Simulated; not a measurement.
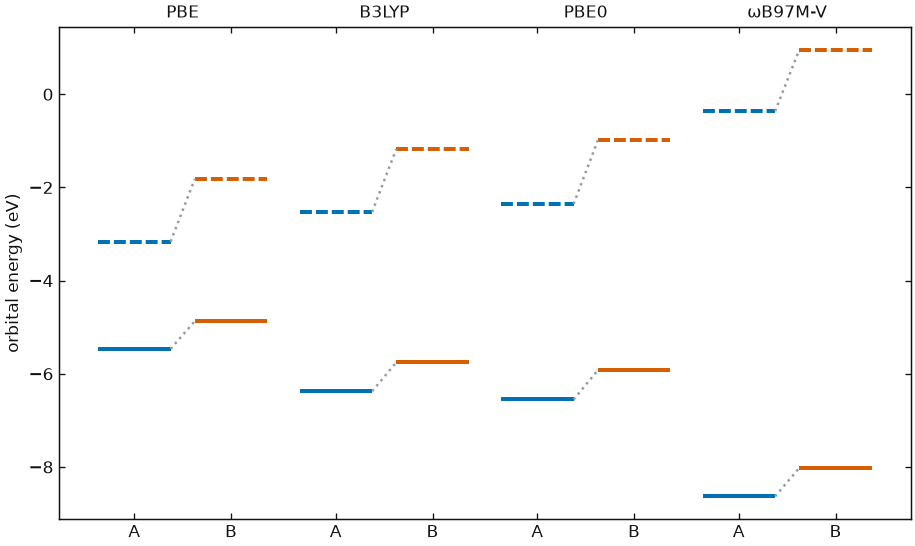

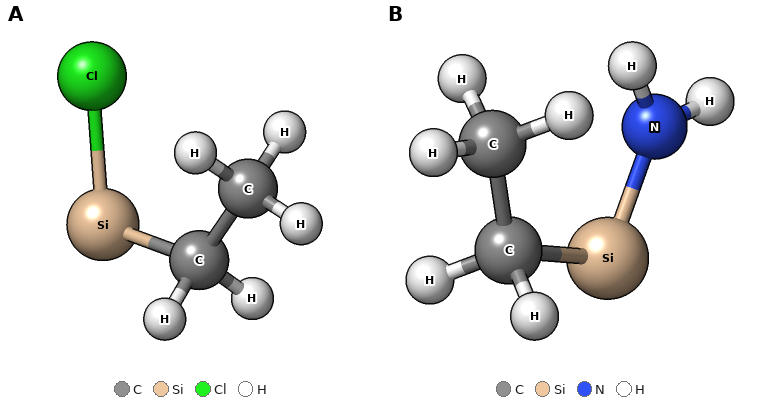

One change: A, C₂H₅ClSi (SMILES CC[Si]Cl), becomes B, C₂H₇NSi (SMILES CC[Si]N). Cl on Si is replaced by NH₂. HOMO (solid) and LUMO (dashed) computed in def2-TZVPP at PBE0-D4/def2-TZVP geometries, both minima by their frequencies, gas phase. Empty levels above zero depend strongly on the basis.

What does the change do to HOMO and LUMO?

PBE: the HOMO rises by 0.59 eV, the LUMO rises by 1.35 eV, and the separation goes from 2.30 to 3.06 eV. B3LYP: the HOMO rises by 0.62 eV, the LUMO rises by 1.35 eV, and the separation goes from 3.85 to 4.58 eV. PBE0: the HOMO rises by 0.63 eV, the LUMO rises by 1.37 eV, and the separation goes from 4.20 to 4.94 eV. ωB97M-V: the HOMO rises by 0.61 eV, the LUMO rises by 1.32 eV, and the separation goes from 8.27 to 8.98 eV.

Do the functionals agree on the effect?

They agree on the direction for both levels; the HOMO shift lies between 0.59 and 0.63 eV and the LUMO shift between 1.32 and 1.37 eV, while the separations themselves differ by up to 6.0 eV between functionals.

Known limits of this run: one conformer of each flexible molecule.
